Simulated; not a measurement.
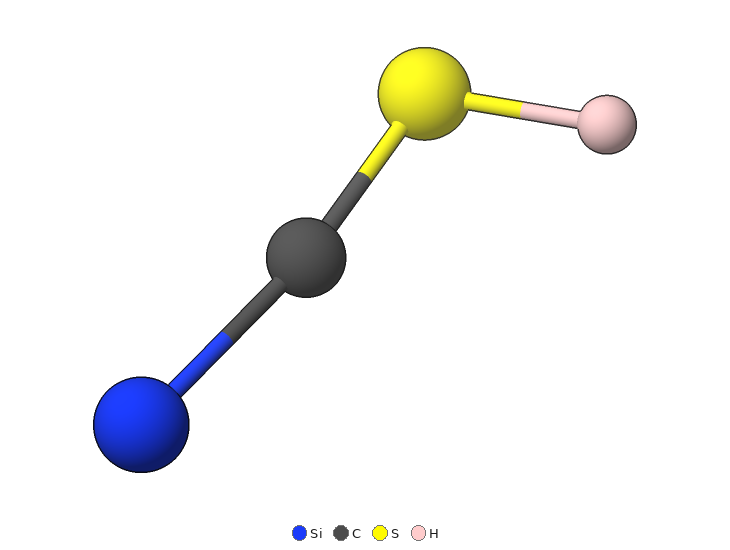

Charge +1, singlet. The geometry was computed by an optimisation with PBE0-D4/def2-TZVP. No frequency run is at hand to confirm it as a minimum. Properties computed with RKS PBE0-D4/def2-TZVPP.

What is the HOMO energy (Kohn–Sham orbital)?

−12.80 eV.

Give the LUMO energy (Kohn–Sham orbital) at this level.

−10.14 eV.

Timing: the PBE0-D4/def2-TZVPP run behind this (4 atoms in its input) took 1.5 s on 2 threads of Arm Neoverse V1. The host was shared, so the time is rough. The program was a development build.
